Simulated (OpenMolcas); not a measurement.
**Excited-state calculation of MgHBr (part 1 of 4)**

The run: excited-state calculation of MgHBr, SMILES [MgH][Br]. Method and program: CASPT2/ANO-R2, sfX2C (OpenMolcas 26.06).

The geometry comes from this level: GFN2-xTB.

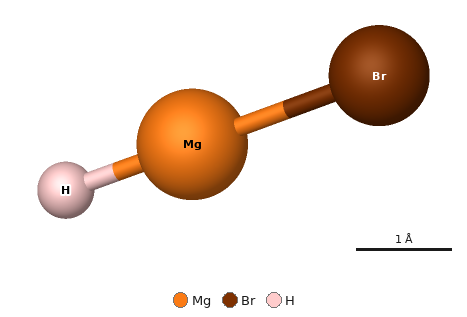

Fig. 1: The input geometry (ball-and-stick view, seen at an oblique angle). Sticks mark near contacts.

**The input**
```
&GATEWAY
 Coord = mol.xyz
 Basis = ANO-R2
 Group = NoSym
 RICD

&SEWARD

&RASSCF
 FileOrb = $CurrDir/step2.RasOrb
 Spin = 1
 Nactel = 2 0 0
 Inactive = 23
 Ras2 = 2
 CIRoot = 3 3 1
 OrbListing = Nothing

&CASPT2
 Multistate = all
 IPEA = 0
 Shift = 0.1
 Properties
```

**File mol.xyz**
```
3

Mg    -0.217580     0.036540    -0.116170
Br     1.801910    -0.325940     0.950320
H     -1.584330     0.289400    -0.834150
```

Hardware: 1 thread of Arm Neoverse V1, 24 GiB of memory available, shared host.

Launch command:
```bash
export MOLCAS_MEM=1860
pymolcas step3.input > step3.log
```

**Log**
```
--- Start Module: gateway ---

                                              &GATEWAY

                       available to each process: 1.9 GB of memory, 1 thread

++    Symmetry information:
      ---------------------

                    Character Table for C1

                             E
                    a        1  x, y, xy, Rz, z, xz, Ry, yz, Rx, I
--

++    Basis set information:
      ----------------------

      Basis set label: MG.ANO-R...6S4P4D2F.

      Electronic valence basis set:
      ------------------
      Associated Effective Charge  12.000000 au
      Associated Actual Charge     12.000000 au
      Nuclear Model: Finite nucleus - Gaussian distribution
        Gaussian exponent, Xi/bohr**(-2):  4.72543E+08

      Shell  nPrim  nBasis  Cartesian Spherical Contaminant
         s      16       6        X
         p       9       4        X
         d       6       4                 X
         f       5       2                 X

      Basis set label: BR.ANO-R...6S5P4D2F1G.

      Electronic valence basis set:
      ------------------
      Associated Effective Charge  35.000000 au
      Associated Actual Charge     35.000000 au
      Nuclear Model: Finite nucleus - Gaussian distribution
        Gaussian exponent, Xi/bohr**(-2):  2.43055E+08

      Shell  nPrim  nBasis  Cartesian Spherical Contaminant
         s      21       6        X
         p      15       5        X
         d       9       4                 X
         f       7       2                 X
         g       5       1                 X

      Basis set label: H.ANO-R...3S2P1D.

      Electronic valence basis set:
      ------------------
      Associated Effective Charge   1.000000 au
      Associated Actual Charge      1.000000 au
      Nuclear Model: Finite nucleus - Gaussian distribution
        Gaussian exponent, Xi/bohr**(-2):  2.12482E+09

      Shell  nPrim  nBasis  Cartesian Spherical Contaminant
         s       7       3        X
         p       4       2        X
         d       2       1                 X
--

++    Molecular structure info:
      -------------------------

                    ************************************************
                    **** Cartesian Coordinates / bohr, angstrom ****
                    ************************************************

     Center  Label                x              y              z                     x              y              z
        1      MG1             -0.411167       0.069051      -0.219529             -0.217580       0.036540      -0.116170
        2      BR2              3.405116      -0.615937       1.795845              1.801910      -0.325940       0.950320
        3      H3              -2.993950       0.546887      -1.576315             -1.584330       0.289400      -0.834150

                    ***************************************
                    *    InterNuclear Distances / bohr    *
                    ***************************************

               1 MG1           2 BR2           3 H3
    1 MG1      0.000000
    2 BR2      4.369778        0.000000
    3 H3       2.956343        7.326095        0.000000

                    *******************************************
                    *    InterNuclear Distances / angstrom    *
                    *******************************************

               1 MG1           2 BR2           3 H3
    1 MG1      0.000000
    2 BR2      2.312387        0.000000
    3 H3       1.564429        3.876803        0.000000
--

            Nuclear Potential Energy            104.95124154 au

--- Stop Module: gateway /rc=_RC_ALL_IS_WELL_ ---
--- Module gateway spent 6 seconds ---

--- Start Module: seward ---

                                              &SEWARD

                       available to each process: 1.9 GB of memory, 1 thread

               SEWARD will generate:
                  Multipole Moment integrals up to order  2
                  Kinetic Energy integrals
                  Nuclear Attraction integrals (finite nuclei - Gaussian type)
                  One-Electron Hamiltonian integrals
                  Velocity integrals
                  Relativistic X2C integrals
                  Orbital angular momentum around (  2.4622  -0.4465   1.2979 )
                  Velocity quadrupole around (  2.4622  -0.4465   1.2979 )
                  Atomic mean-field integrals
                  RI decomposed two-electron repulsion integrals stored Cholesky style
                   - acCD auxiliary basis
                   - CD Threshold:   1.00E-04

                   Integrals are discarded if absolute value <: 1.00E-14
                   Integral cutoff threshold is set to       <: 1.00E-16

            Nuclear Potential Energy            104.95124154 au

      Basis set specifications :
      Symmetry species         a
      Basis functions          130

--- Stop Module: seward /rc=_RC_ALL_IS_WELL_ ---
--- Module seward spent 7 seconds ---

--- Start Module: rasscf ---

                                              &RASSCF

                       available to each process: 1.9 GB of memory, 1 thread

      Header of the ONEINT file:
      --------------------------

      OrdInt status: non-squared

      Cartesian coordinates in angstrom:
      -----------------------------------------------------
      No.  Label        X            Y            Z
      -----------------------------------------------------
       1   MG1       -0.21758000   0.03654000  -0.11617000
       2   BR2        1.80191000  -0.32594000   0.95032000
       3   H3        -1.58433000   0.28940000  -0.83415000
      -----------------------------------------------------
      Nuclear repulsion energy =  104.95124154

++    Wave function specifications:
      -----------------------------

      Number of closed shell electrons          46
      Number of electrons in active shells       2
      Max number of holes in RAS1 space          0
      Max nr of electrons in RAS3 space          0
      Number of inactive orbitals               23
      Number of active orbitals                  2
      Number of secondary orbitals             105
      Spin quantum number                      0.0
      State symmetry                             1
--

++    Orbital specifications:
      -----------------------

      Symmetry species                           1
                                                 a
      Frozen orbitals                            0
      Inactive orbitals                         23
      Active orbitals                            2
      RAS1 orbitals                              0
      RAS2 orbitals                              2
      RAS3 orbitals                              0
      Secondary orbitals                       105
      Deleted orbitals                           0
      Number of basis functions                130
--

++    CI expansion specifications:
      ----------------------------

      Number of CSFs                             3
      Number of spin combinations                3
      Number of determinants                     4
      Number of root(s) required                 3
      Root chosen for geometry opt.              3
      CI roots used                              1     2     3
      weights                                0.333 0.333 0.333
      highest root included in the CI            3
      max. size of the explicit Hamiltonian      3
--

++    Optimization specifications:
      ----------------------------

      RASSCF algorithm: LK RI/DF
      Maximum number of macro iterations       200
      Maximum number of SX iterations          100
      Threshold for RASSCF energy            1.000E-08
      Threshold for max MO rotation          1.000E-01
      Threshold for max BLB element          1.000E-04
      Level shift parameter                  5.000E-01
      Make Quasi-Newton update
--

      The MO-coefficients are taken from the file:
      step2.RasOrb
      Title: RASSCF average (pseudo-natural) orbitals

      Total molecular charge    0.00

      ************************************************************************************************************************
      *                                            Wave function control section                                             *
      ************************************************************************************************************************

                                         RASSCF iterations: Energy and convergence statistics
                                         ----------------------------------------------------

          iter iter root      energy       change     param      element    value   shift minimum  type update hh:mm:ss
 Nr of preliminary CI iterations:   1
      Total energies have been shifted. Add                -2000.00 au
        1   1    3    0  -804.79345981    0.00E+00  -2.97E-06   23  26 1  2.63E-06   0.30   0.00    SX    NO    0:00:01
        2   1    3    0  -804.79345981   -1.04E-10  -2.14E-06   21  24 1 -1.39E-06   0.30   0.00    SX    NO    0:00:00
        3   1    3    0  -804.79345981   -2.46E-11  -1.73E-06   21  24 1 -1.14E-06   0.30   0.00    SX    NO    0:00:00
        4   1    2    0  -804.79345981   -6.82E-12  -1.47E-06   21  24 1 -1.01E-06   0.30   0.00    SX    NO    0:00:00
      Convergence after  4 iterations
        5   1    2    0  -804.79345981    1.36E-11  -1.47E-06   21  24 1 -9.39E-07   0.30   0.00    SX    NO    0:00:00

      ************************************************************************************************************************
                                                      Wave function printout:
                       occupation of active orbitals, and spin coupling of open shells (u,d: Spin up or down)
      ************************************************************************************************************************

      Note: transformation to natural orbitals
      has been made, which may change the order of the CSFs.

      printout of CI-coefficients larger than  0.05 for root  1
      energy=   -2805.073459
      conf/sym  11     Coeff  Weight
             1  20   0.24542 0.06023
             2  ud  -0.63111 0.39830
             3  02   0.73585 0.54147

      printout of CI-coefficients larger than  0.05 for root  2
      energy=   -2804.822454
      conf/sym  11     Coeff  Weight
             1  20   0.62620 0.39213
             2  ud  -0.47624 0.22681
             3  02  -0.61730 0.38106

      printout of CI-coefficients larger than  0.05 for root  3
      energy=   -2804.484466
      conf/sym  11     Coeff  Weight
             1  20   0.74003 0.54764
             2  ud   0.61229 0.37490
             3  02   0.27832 0.07746

      Natural orbitals and occupation numbers for root  1
      sym 1:   0.000689   1.999311

      Natural orbitals and occupation numbers for root  2
      sym 1:   1.012589   0.987411

      Natural orbitals and occupation numbers for root  3
      sym 1:   1.999314   0.000686

      ************************************************************************************************************************
      *                                                    Final results                                                     *
      ************************************************************************************************************************

++    Final optimization conditions:
      ------------------------------

      Average CI energy                           -2804.79345981
      RASSCF energy for state  3                  -2804.48446614
      Super-CI energy                                -0.00000000
      RASSCF energy change                            0.00000000
      Max change in MO coefficients               2.434E-06
      Max non-diagonal density matrix element    -1.466E-06
      Maximum BLB matrix element                 -9.388E-07
      (orbital pair  21,  24 in symmetry   1)
      Norm of electronic gradient            1.862E-01
--

      Final state energy(ies):
      ------------------------

::    RASSCF root number  1 Total energy:  -2805.07345896
::    RASSCF root number  2 Total energy:  -2804.82245432
::    RASSCF root number  3 Total energy:  -2804.48446614
      Von Neumann Entropy (Root   1) =  0.00446

      Mulliken population analysis for root number:  1
      -----------------------------------------------

++    Molecular charges:
      ------------------

      Mulliken charges per centre
      ---------------------------

                MG1     BR2     H3
      Total   10.7925 35.5443  1.6632

      N-E      1.2075 -0.5443 -0.6632

      Total electronic charge=   48.000000

      Total            charge=   -0.000000
--

      Expectation values of various properties for root number:  1
      -----------------------------------------------------------

++    Molecular properties:
      ---------------------

      Charge (e):
                      =   -0.0000
      Dipole Moment (debye):
      Origin of the operator (angstrom)=    1.3029   -0.2363    0.6868
                   X= -1.8993E+00               Y=  3.1613E-01               Z= -1.0155E+00           Total=  2.1768E+00
      Quadrupole Moment (debye*angstrom):
      Origin of the operator (angstrom)=    1.3029   -0.2363    0.6868
                  XX= -3.5555E+01              XY=  1.6174E+00              XZ= -4.8865E+00              YY= -2.6951E+01
                  YZ=  6.9124E-01              ZZ= -2.9012E+01
      In traceless form (debye*angstrom)
                  XX= -7.5737E+00              XY=  2.4261E+00              XZ= -7.3298E+00              YY=  5.3322E+00
                  YZ=  1.0369E+00              ZZ=  2.2415E+00
--

      LoProp population analysis for root number:  1
      -----------------------------------------------

++    LoProp analysis:
      ----------------

++    Static properties:
      ------------------

      LoProp Charges per center

                   MG1      BR2      H3
      Nuclear     12.0000  35.0000   1.0000
      Electronic -10.5045 -35.7671  -1.7283

      Total        1.4955  -0.7671  -0.7283
--

      Natural Bond Order analysis for root number:  1

++    Natural Bond Order analysis
      ---------------------------
      Based on LoProp computed density
      -------------------------------------------------------------------------------------
      Atom A       Atom B       Bond Order
      -------------------------------------------------------------------------------------
      NBO located      0.987 non-bonded electrons on atom MG1
      NBO located      0.994 non-bonded electrons on atom MG1
      NBO located      1.000 non-bonded electrons on atom MG1
      NBO located      1.000 non-bonded electrons on atom MG1
      NBO located      0.998 non-bonded electrons on atom MG1
      NBO located      1.015 non-bonded electrons on atom BR2
      NBO located      1.000 non-bonded electrons on atom BR2
      NBO located      1.000 non-bonded electrons on atom BR2
      NBO located      1.000 non-bonded electrons on atom BR2
      NBO located      1.000 non-bonded electrons on atom BR2
      NBO located      1.000 non-bonded electrons on atom BR2
      NBO located      1.000 non-bonded electrons on atom BR2
      NBO located      1.000 non-bonded electrons on atom BR2
      NBO located      1.000 non-bonded electrons on atom BR2
      NBO located      1.000 non-bonded electrons on atom BR2
      NBO located      1.000 non-bonded electrons on atom BR2
      NBO located      1.000 non-bonded electrons on atom BR2
      NBO located      1.000 non-bonded electrons on atom BR2
      NBO located      1.000 non-bonded electrons on atom BR2
      NBO located      1.000 non-bonded electrons on atom BR2
      The remaining    4.484 electrons are to be considered as diffuse
--

--

      Von Neumann Entropy (Root   2) =  0.99989

      Mulliken population analysis for root number:  2
      -----------------------------------------------

++    Molecular charges:
      ------------------

      Mulliken charges per centre
      ---------------------------

                MG1     BR2     H3
      Total   11.6598 35.0135  1.3266

      N-E      0.3402 -0.0135 -0.3266

      Total electronic charge=   48.000000

      Total            charge=   -0.000000
--

      Expectation values of various properties for root number:  2
      -----------------------------------------------------------

++    Molecular properties:
      ---------------------

      Charge (e):
                      =   -0.0000
      Dipole Moment (debye):
      Origin of the operator (angstrom)=    1.3029   -0.2363    0.6868
                   X=  4.9198E-01               Y=  3.4342E-02               Z=  3.2160E-01           Total=  5.8877E-01
      Quadrupole Moment (debye*angstrom):
      Origin of the operator (angstrom)=    1.3029   -0.2363    0.6868
                  XX= -3.6934E+01              XY=  6.2640E-01              XZ= -1.7745E+00              YY= -3.2539E+01
                  YZ=  8.9963E-01              ZZ= -3.4200E+01
      In traceless form (debye*angstrom)
                  XX= -3.5654E+00              XY=  9.3960E-01              XZ= -2.6618E+00              YY=  3.0285E+00
                  YZ=  1.3494E+00              ZZ=  5.3686E-01
--
```

The OpenMolcas run behind this (3 atoms in its input) needed 34 s (wall time) on one thread of Arm Neoverse V1. The machine was shared with other jobs, which can slow a run.
